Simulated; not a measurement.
# Layer-resolved density of states of Te/Ta(100)

The density of states of Te/Ta(100), projected onto the atoms of each layer (RPBE, 5 × 5 k-points in the plane). Symbols along the top name the layers, the dashed line is the Fermi level. The brightest or darkest 1 % of values share one colour.

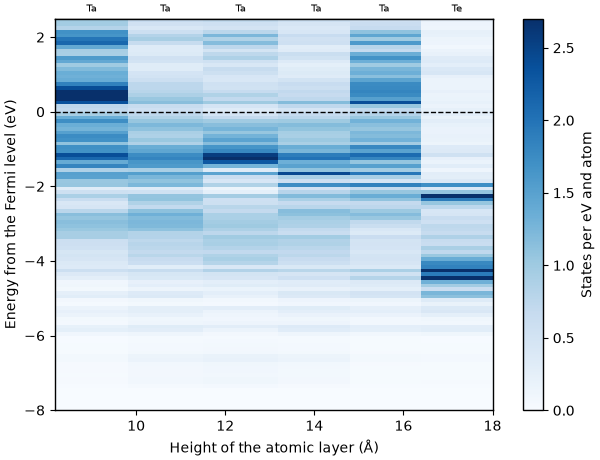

The filled Te states in this window gather around −4.2 eV: 48 % of them lie within 0.75 eV of it. Within 1 eV of the Fermi level the Ta layer at 9.0 Å has the most states, 1.73 per eV and atom, and the Te layer at 17.2 Å (one atom a cell, where full layers have four) the fewest, 0.21. There is one Te atom to 43.8 Å² of surface. Te sits on the upper face alone, in hollows; whether it would rather sit elsewhere isn't told here. The lower face is bare. Only some of the empty bands were computed, so the map stops below the last of them and may lack states near its top. Spin–orbit coupling is left out.

Run time: 4.9 min on 4 threads of Arm Neoverse V2, shared host (relaxation of atoms and DOS, RPBE, Ta20Te, 21 atoms, k-mesh 5×5×1, cutoff 420 eV).
